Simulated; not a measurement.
## Geometry relaxation, with input and output: Au

Au (Fm-3m, 1 atom in the cell), computed with DFT PBE, scalar-relativistic, plane waves, PAW, no spin polarisation.

Figures and captions count atoms from 1; the log counts them from 0 in places.

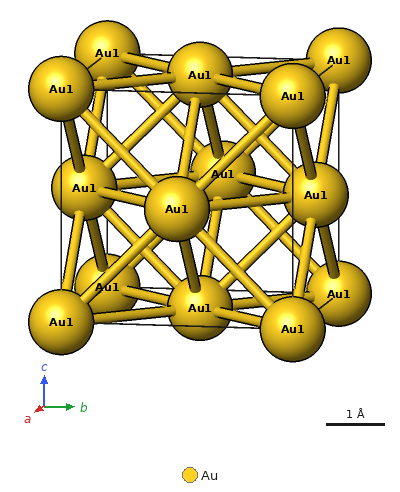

Fig. 1: The structure as given in the input (ball-and-stick view of the cell 4 times as large as that of the calculation, set on its symmetry axes, seen slightly off an axis; atoms are numbered from 1 in the order of the input). An atom can appear more than once, as a periodic image. Near neighbours in the periodic cell (some may lie outside the picture): Au has 12 Au at 2.88 Å.

Input file
```yaml
crystal:
  lattice:
    - [0.0, 2.0399988786, 2.0399988786]
    - [2.0399988786, 0.0, 2.0399988786]
    - [2.0399988786, 2.0399988786, 0.0]
  atoms:
    - { symbol: Au, position: [0.0, 0.0, 0.0] }
basis:
  ecutwfc: 420
kpoints:
  mp_grid: { grid: [8, 8, 8] }
hamiltonian:
  xc: pbe
scf:
  occupations: { method: gaussian, width: 0.1 }
output:
  forces: true
  stress: true
  eigenvalues: true
relax:
  adjacent_minimum: "off"
  f_tol: 0.05
  max_steps: 80
  cell: { stress_tol: 0.5 }
```

Run as:
```bash
dft run input.yaml --threads 4 --pin off --max-ram 9216MiB --backend cpu --events-out ev --progress --plain --runs-dir out
```

The program's output
```
Engine: dft, aarch64-unknown-linux-gnu
Pseudopotentials: kind: paw
Pseudopotential: Au, paw, valence charge 19, recommended cutoff 420 eV (normal), Au.paw
Functional definition: PBE
  parameter kappa = 0.804
  parameter beta = 0.06672455060314922
  exchange = pbe_x(kappa = kappa, mu = beta*pi^2/3)
  correlation = pbe_c(beta = beta)
Crystal: 1 atoms, lattice volume = 16.979 Å³
Basis set: ecut = 420 eV, 331 PW (Γ), exchange–correlation on 40×40×40 points (8 copies of the dense FFT grid, shifted against one another)
Bands: 14, of which v1, the nominal top of the filled ones, is band 10 counted from 1 (9 counted from 0)
Symmetry: 48 space group operations
Space group: Fm-3m (ITA 225), of the structure as read, at distance tolerance 2.6e-5 Å
k-points: 29 of 512
Non-local potential: Au, projectors of the file, l = 0: 3, l = 1: 2, l = 2: 2, l = 3: 1
PAW form: soft (Blöchl's): semilocal exchange-correlation on the pseudo side does not see the compensation charge
PAW one-centre angular grid: Au, 590 points (default); XC on 64 Gauss nodes
Initial density: superposition of atomic densities (neutral atoms: chi_scale 0, normalization atom), corrected by the library's trained network
Initial wavefunctions: pseudopotential atomic-orbital guess
Functional: x = pbe(κ = 0.804, μ = 0.2195149727645171), c = pbe(β = 0.06672455060314922)
SCF iter   1: F=—  HF=-13149.261904 eV  |F-HF|=—  |Δ(HF+E_count)|=         —  Δρ=1.78e-3  dr2=2.18e-4  ethr=1.77e-3  ⟨swp⟩=4.7  Hψ=2034  notcnv=0
preconditioner: auto → none  [insulator: Δε(μ)=0.267 eV  Ē_g=16.112 eV  σ=0.100 eV  W_gap=0.85  n_scr=8 (ndim 8)  ℏωp=29.9 eV  f_vac=0.000  D(μ)=0.63/eV (n_scr^D=0)  ε∞_Penn≈4.4]
SCF iter   2: F=—  HF=-13149.262241 eV  |F-HF|=—  |Δ(HF+E_count)|=   3.37e-4  Δρ=8.57e-4  dr2=2.24e-5  ethr=1.15e-6  ⟨swp⟩=2.6  Hψ=875  notcnv=0
SCF iter   3: F=—  HF=-13149.262305 eV  |F-HF|=—  |Δ(HF+E_count)|=   6.39e-5  Δρ=4.43e-4  dr2=5.45e-6  ethr=1.18e-7  ⟨swp⟩=2.0  Hψ=566  notcnv=0
SCF iter   4: F=—  HF=-13149.262328 eV  |F-HF|=—  |Δ(HF+E_count)|=   2.27e-5  Δρ=1.12e-4  dr2=3.69e-7  ethr=2.87e-8  ⟨swp⟩=2.0  Hψ=531  notcnv=0
iter 5 did not close the SCF: its close was put off for the readings that it lacked (scf_convergence_deferred on its scf_iter line)
SCF iter   5: F=-13149.262329 eV  HF=-13149.262329 eV  |F-HF|=1.90e-8  |Δ(HF+E_count)|=   1.49e-6  Δρ=1.34e-5  dr2=6.20e-9  ethr=1.94e-9  ⟨swp⟩=2.0  Hψ=558  notcnv=0
SCF iter   6: F=-13149.262329 eV  HF=-13149.262329 eV  |F-HF|=5.82e-11  |Δ(HF+E_count)|=   2.07e-8  Δρ=7.98e-7  dr2=2.85e-11  ethr=3.26e-11  ⟨swp⟩=2.9  Hψ=1326  notcnv=0
SCF 1 converged in 6 iterations: F = -13149.262329 eV  dr2 = 2.85e-11
  greatest PAW one-centre occupation: 1.000 electrons in one spin orbital (limit 2), on the Au atom at site 0 (counted from 0), in its partial waves of l = 0
relax step   1: F+E_penalty+E_count = -13149.26232934 eV  Δ(F+E_penalty+E_count) = +0.000e0 eV  max|allowed force component| = 0.000e0 eV/Å  Δτ_max = 0.0000 Å  P = +10.352 GPa  Ω = 16.979 Å³  (6 SCF iters, dr2 threshold 1.00e-7 eV, accepted)
Crystal: 1 atoms, lattice volume = 19.544 Å³
Basis set: ecut = 420 eV, 387 PW (Γ), exchange–correlation on 40×40×40 points (8 copies of the dense FFT grid, shifted against one another)
Initial density: handed on by an earlier stage of this run
Initial wavefunctions: those handed on with the density
iter 1 solved again at ethr=9.57e-5 eV; its pass at ethr=3.10e-3 eV (dr2=1.82e-2 eV) is discarded
SCF iter   1: F=—  HF=-13149.255563 eV  |F-HF|=—  |Δ(HF+E_count)|=         —  Δρ=9.18e-3  dr2=1.91e-2  ethr=9.57e-5  ⟨swp⟩=1.0  Hψ=2862  notcnv=0
preconditioner: auto → none  [insulator: Δε(μ)=0.300 eV  Ē_g=14.770 eV  σ=0.100 eV  W_gap=0.86  n_scr=8 (ndim 8)  ℏωp=27.9 eV  f_vac=0.000  D(μ)=0.62/eV (n_scr^D=0)  ε∞_Penn≈4.6]
SCF iter   2: F=—  HF=-13149.250983 eV  |F-HF|=—  |Δ(HF+E_count)|=   4.58e-3  Δρ=4.43e-3  dr2=1.82e-3  ethr=9.57e-5  ⟨swp⟩=2.0  Hψ=584  notcnv=0
SCF iter   3: F=—  HF=-13149.250503 eV  |F-HF|=—  |Δ(HF+E_count)|=   4.80e-4  Δρ=1.70e-3  dr2=2.93e-4  ethr=9.57e-6  ⟨swp⟩=2.5  Hψ=641  notcnv=0
SCF iter   4: F=—  HF=-13149.250484 eV  |F-HF|=—  |Δ(HF+E_count)|=   1.87e-5  Δρ=3.32e-4  dr2=9.70e-6  ethr=1.54e-6  ⟨swp⟩=1.1  Hψ=420  notcnv=0
SCF iter   5: F=—  HF=-13149.250482 eV  |F-HF|=—  |Δ(HF+E_count)|=   1.61e-6  Δρ=3.22e-5  dr2=7.23e-8  ethr=5.26e-10  ⟨swp⟩=3.5  Hψ=1782  notcnv=0
SCF iter   6: F=-13149.250482 eV  HF=-13149.250482 eV  |F-HF|=3.07e-10  |Δ(HF+E_count)|=   2.44e-8  Δρ=1.63e-6  dr2=5.67e-10  ethr=3.80e-10  ⟨swp⟩=1.1  Hψ=1229  notcnv=0
SCF 2 converged in 6 iterations: F = -13149.250482 eV  dr2 = 5.67e-10
relax step   2: F+E_penalty+E_count = -13149.25048228 eV  Δ(F+E_penalty+E_count) = +1.185e-2 eV  max|allowed force component| = 0.000e0 eV/Å  Δτ_max = 0.0000 Å  P = -8.669 GPa  Ω = 19.544 Å³  energy of the carried Pulay correction = -8.899e-4 eV  (6 SCF iters, dr2 threshold 1.00e-7 eV, rejected (line search))
Crystal: 1 atoms, lattice volume = 18.192 Å³
Basis set: ecut = 420 eV, 339 PW (Γ), exchange–correlation on 40×40×40 points (8 copies of the dense FFT grid, shifted against one another)
iter 1 solved again at ethr=2.51e-5 eV; its pass at ethr=3.10e-3 eV (dr2=4.76e-3 eV) is discarded
SCF iter   1: F=—  HF=-13149.295617 eV  |F-HF|=—  |Δ(HF+E_count)|=         —  Δρ=4.83e-3  dr2=4.71e-3  ethr=2.51e-5  ⟨swp⟩=1.0  Hψ=2963  notcnv=0
preconditioner: auto → none  [insulator: Δε(μ)=0.271 eV  Ē_g=15.364 eV  σ=0.100 eV  W_gap=0.85  n_scr=8 (ndim 8)  ℏωp=28.9 eV  f_vac=0.000  D(μ)=0.62/eV (n_scr^D=0)  ε∞_Penn≈4.5]
SCF iter   2: F=—  HF=-13149.294411 eV  |F-HF|=—  |Δ(HF+E_count)|=   1.21e-3  Δρ=2.13e-3  dr2=3.77e-4  ethr=2.48e-5  ⟨swp⟩=2.0  Hψ=549  notcnv=0
SCF iter   3: F=—  HF=-13149.294291 eV  |F-HF|=—  |Δ(HF+E_count)|=   1.20e-4  Δρ=8.27e-4  dr2=5.92e-5  ethr=1.98e-6  ⟨swp⟩=2.7  Hψ=662  notcnv=0
SCF iter   4: F=—  HF=-13149.294283 eV  |F-HF|=—  |Δ(HF+E_count)|=   7.53e-6  Δρ=1.42e-4  dr2=1.48e-6  ethr=3.12e-7  ⟨swp⟩=1.3  Hψ=422  notcnv=0
SCF iter   5: F=—  HF=-13149.294290 eV  |F-HF|=—  |Δ(HF+E_count)|=   6.52e-6  Δρ=1.23e-5  dr2=9.23e-9  ethr=7.80e-9  ⟨swp⟩=2.7  Hψ=664  notcnv=0
SCF iter   6: F=-13149.294290 eV  HF=-13149.294290 eV  |F-HF|=2.36e-11  |Δ(HF+E_count)|=   2.39e-9  Δρ=5.95e-7  dr2=5.94e-11  ethr=5.26e-12  ⟨swp⟩=4.1  Hψ=1328  notcnv=0
SCF 3 converged in 6 iterations: F = -13149.294290 eV  dr2 = 5.94e-11
relax step   3: F+E_penalty+E_count = -13149.29428970 eV  Δ(F+E_penalty+E_count) = -3.196e-2 eV  max|allowed force component| = 0.000e0 eV/Å  Δτ_max = 0.0000 Å  P = -0.933 GPa  Ω = 18.192 Å³  energy of the carried Pulay correction = -4.367e-4 eV  (6 SCF iters, accepted)
Crystal: 1 atoms, lattice volume = 18.072 Å³
iter 1 solved again at ethr=1.22e-7 eV; its pass at ethr=3.10e-3 eV (dr2=2.31e-5 eV) is discarded
SCF iter   1: F=—  HF=-13149.294706 eV  |F-HF|=—  |Δ(HF+E_count)|=         —  Δρ=4.35e-4  dr2=3.72e-5  ethr=1.22e-7  ⟨swp⟩=2.0  Hψ=2610  notcnv=0
preconditioner: auto → none  [insulator: Δε(μ)=0.275 eV  Ē_g=15.461 eV  σ=0.100 eV  W_gap=0.85  n_scr=8 (ndim 8)  ℏωp=29.0 eV  f_vac=0.000  D(μ)=0.62/eV (n_scr^D=0)  ε∞_Penn≈4.5]
SCF iter   2: F=—  HF=-13149.294696 eV  |F-HF|=—  |Δ(HF+E_count)|=   9.47e-6  Δρ=1.97e-4  dr2=3.08e-6  ethr=1.22e-7  ⟨swp⟩=2.0  Hψ=565  notcnv=0
SCF iter   3: F=—  HF=-13149.294696 eV  |F-HF|=—  |Δ(HF+E_count)|=   8.61e-7  Δρ=7.73e-5  dr2=5.21e-7  ethr=1.62e-8  ⟨swp⟩=2.8  Hψ=686  notcnv=0
SCF iter   4: F=-13149.294695 eV  HF=-13149.294695 eV  |F-HF|=1.50e-9  |Δ(HF+E_count)|=   3.86e-8  Δρ=1.63e-5  dr2=1.99e-8  ethr=5.26e-10  ⟨swp⟩=3.7  Hψ=1270  notcnv=0
SCF 4 converged in 4 iterations: F = -13149.294695 eV  dr2 = 1.99e-8
relax step   4: F+E_penalty+E_count = -13149.29469548 eV  Δ(F+E_penalty+E_count) = -4.058e-4 eV  max|allowed force component| = 0.000e0 eV/Å  Δτ_max = 0.0000 Å  P = -0.031 GPa  Ω = 18.072 Å³  energy of the carried Pulay correction = -3.948e-4 eV  (4 SCF iters, dr2 threshold 1.00e-7 eV, accepted)
Initial wavefunctions: pseudopotential atomic-orbital guess (no wavefunctions were taken with the density)
iter 1 solved again at ethr=3.35e-9 eV; its pass at ethr=3.10e-3 eV (dr2=6.36e-7 eV) is discarded
SCF iter   1: F=—  HF=-13149.295018 eV  |F-HF|=—  |Δ(HF+E_count)|=         —  Δρ=2.39e-4  dr2=7.70e-7  ethr=3.35e-9  ⟨swp⟩=3.6  Hψ=3292  notcnv=0
preconditioner: auto → none  [insulator: Δε(μ)=0.276 eV  Ē_g=15.464 eV  σ=0.100 eV  W_gap=0.85  n_scr=8 (ndim 8)  ℏωp=29.0 eV  f_vac=0.000  D(μ)=0.62/eV (n_scr^D=0)  ε∞_Penn≈4.5]
SCF iter   2: F=—  HF=-13149.295036 eV  |F-HF|=—  |Δ(HF+E_count)|=   1.87e-5  Δρ=1.17e-4  dr2=1.74e-7  ethr=3.35e-9  ⟨swp⟩=2.9  Hψ=701  notcnv=0
SCF iter   3: F=—  HF=-13149.295042 eV  |F-HF|=—  |Δ(HF+E_count)|=   6.02e-6  Δρ=2.74e-5  dr2=4.27e-8  ethr=9.18e-10  ⟨swp⟩=2.3  Hψ=552  notcnv=0
SCF iter   4: F=-13149.295043 eV  HF=-13149.295043 eV  |F-HF|=9.99e-9  |Δ(HF+E_count)|=   2.62e-7  Δρ=4.98e-6  dr2=6.18e-10  ethr=5.26e-12  ⟨swp⟩=3.1  Hψ=1643  notcnv=0
SCF 5 converged in 4 iterations: F = -13149.295043 eV  dr2 = 6.18e-10
relax step   5: F+E_penalty+E_count = -13149.29504268 eV  Δ(F+E_penalty+E_count) = -3.472e-4 eV  max|allowed force component| = 0.000e0 eV/Å  Δτ_max = 0.0000 Å  P = -0.047 GPa  Ω = 18.072 Å³  stress off target by 4.72e-2 GPa  SCF on the basis re-selected at this cell (its energy is not comparable with the rows above)  (4 SCF iters)
```

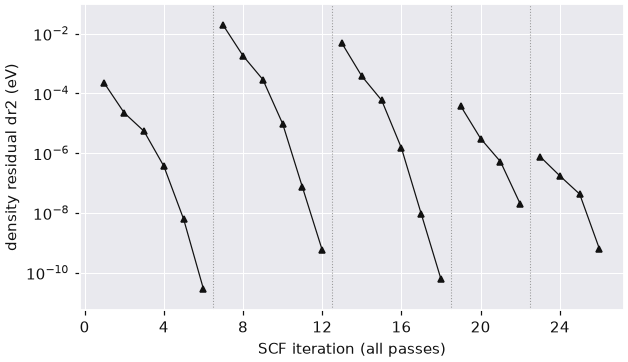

Fig. 2: Convergence of the self-consistent field: density residual dr2 against the SCF iteration. The dotted lines part the SCF passes of the relaxation: geometry steps, rejected trials and re-solves on a re-selected basis. The 5 passes take 4 to 6 iterations each, 26 in all.

```
basis re-selected at this cell: Δ(F+E_penalty+E_count) = -3.472e-4 eV, ΔP = -0.017 GPa vs the last step (what re-selecting the basis moved, of the pressure what is left beyond the Pulay correction that the steps carried, after the strain that the cell walked since its last selection, with what the two solves' SCF thresholds leave and, on support functions, any second-order correction that the steps lacked; it is no measure of the basis error at this ecutwfc). This SCF's stress stands 4.72e-2 GPa from its target on what of the cell is left free (relax.cell.stress_tol is 5.00e-1 GPa) and its largest allowed force component is 0.00e0 eV/Å (relax.f_tol is 5.00e-2 eV/Å): within both
SCF converged after 4 iterations
Free energy (F): -13149.295043 eV
Harris-Foulkes:  -13149.295043 eV  (|F-HF|=9.99e-9)
Internal energy: -13149.291944 eV  (E = F + TS)
E sigma→0 (E₀):  -13149.293493 eV
Entropy (-TS):   -0.003099 eV (-3.099 meV/atom)
Fermi energy:    18.974328 eV
--- Per-component energies (eV) ---
  E_band       = -231.843031
  E_kinetic    = 604.129583
  E_local      = -1791.473018  (includes V_loc(G=0)·N_el)
  E_nonlocal   = 74.420560
  E_hartree    = 758.730079
  E_xc         = -227.624389
  E_vxc        = -274.704293  (∫ρ·V_xc dr)
  E_paw        = -9706.791927  (= ΣΔE_a)
  E_vpaw       = -361.677559  (= ΣTr[D̂ρ^β])
  E_aug_tail   = 0.001376  (compensation charges beyond the density's cutoff)
  E_ewald      = -2860.684208
  E_smearing   = -0.003099  (= −TS)
  E_closure    = 0.000000  (closes the sum)
  Σ components = -13149.295043   (vs F -13149.295043, Δ=0.00e0)
--- Forces (eV/Å), atoms counted from 1 ---
  atom   1  Au    -0.00000000     0.00000000     0.00000000
  max |Σ_I F_I| component: 7.40e-32 eV/Å
--- Stress (GPa, compression-positive) ---
       -0.047223      -0.000000      -0.000000
       -0.000000      -0.047223      -0.000000
       -0.000000      -0.000000      -0.047223
  P = ⅓ Tr σ = -0.0472 GPa (-0.472 kbar)
--- Band table (eV; the first three rows and the last of 29) ---
  k-point 0: bands = ["-86.1625", "-37.5318", "-37.5318", "-37.5318", "9.8037", "14.6854", "14.6854", "14.6854", "16.0568", "16.0568", "33.6038", "37.2697", "37.2697", "37.2697"]
  k-point 1: bands = ["-86.1612", "-37.5573", "-37.5358", "-37.5358", "10.3094", "14.5511", "14.8357", "14.8357", "16.0063", "16.0063", "33.8823", "34.8041", "37.7843", "37.7843"]
  k-point 2: bands = ["-86.1581", "-37.6186", "-37.5452", "-37.5452", "11.5259", "14.5816", "14.9412", "14.9412", "16.2121", "16.2121", "29.8548", "34.5442", "38.3095", "38.3095"]
  k-point 28: bands = ["-86.1510", "-37.6479", "-37.6479", "-37.5998", "13.5474", "14.2747", "14.2747", "15.9347", "17.4374", "23.4891", "25.1828", "25.1828", "28.1394", "41.1221"]
--- Relaxed structure (4 steps of the walk, 3 accepted, 1 SCFs on fresh bases) ---
  F+E_penalty+E_count = -13149.29504268 eV   max|allowed force component| = 0.000e0 eV/Å   (the final SCF, on the basis selected at the relaxed cell)
  cell:  # Å, volume = 18.0716 Å³
    - [-2.6750702559281594e-34, 2.0828373994574694, 2.0828373994574694]
    - [2.0828373994574694, 1.5923036989378466e-34, 2.0828373994574694]
    - [2.0828373994574694, 2.0828373994574694, 1.9107645123358462e-35]
  atoms:
    - { symbol: Au, position: [0.0, 0.0, 0.0] }
```

Trajectory as extended XYZ (Å, eV, eV/Å), 5 frames, from step=1 to step=5
```
1
Lattice="0.0000 2.0400 2.0400 2.0400 0.0000 2.0400 2.0400 2.0400 0.0000" Properties=species:S:1:pos:R:3:forces:R:3 step=1 energy=-13149.26233 pressure_GPa=10.35
Au    0.0000    0.0000    0.0000    0.0000   0.0000   0.0000
1
Lattice="0.0000 2.1379 2.1379 2.1379 0.0000 2.1379 2.1379 2.1379 0.0000" Properties=species:S:1:pos:R:3:forces:R:3 step=2 energy=-13149.25048 pressure_GPa=-8.67 accepted=F
Au    0.0000    0.0000    0.0000    0.0000   0.0000   0.0000
1
Lattice="0.0000 2.0874 2.0874 2.0874 0.0000 2.0874 2.0874 2.0874 0.0000" Properties=species:S:1:pos:R:3:forces:R:3 step=3 energy=-13149.29429 pressure_GPa=-0.93
Au    0.0000    0.0000    0.0000    0.0000   0.0000   0.0000
1
Lattice="0.0000 2.0828 2.0828 2.0828 0.0000 2.0828 2.0828 2.0828 0.0000" Properties=species:S:1:pos:R:3:forces:R:3 step=4 energy=-13149.29470 pressure_GPa=-0.03
Au    0.0000    0.0000    0.0000    0.0000   0.0000   0.0000
1
Lattice="0.0000 2.0828 2.0828 2.0828 0.0000 2.0828 2.0828 2.0828 0.0000" Properties=species:S:1:pos:R:3:forces:R:3 step=5 energy=-13149.29504 pressure_GPa=-0.05
Au    0.0000    0.0000    0.0000    0.0000   0.0000   0.0000
```

Key numbers

- outcome: converged
- space group (tolerance 0.01 Å): Fm-3m (225)
- electrons treated: 19
- free energy: −13149.2950 eV
- Fermi energy: 18.974 eV
- gap on the k-point mesh: none (metallic)
- pressure: −0.05 GPa
- final volume: 18.07 Å³
- largest force (length of the vector) at the end: under 0.001 eV/Å
- final cell: a = 2.946 Å, b = 2.946 Å, c = 2.946 Å, α = 60.00°, β = 60.00°, γ = 60.00°
- hardware: 4 threads of Arm Neoverse V2, 24 GiB of memory available, shared host
- wall time: 0.98 s (CPU time 2.8 s)
- peak memory: 0.26 GiB

Remarks

Spin–orbit coupling is left out, which matters for Au.
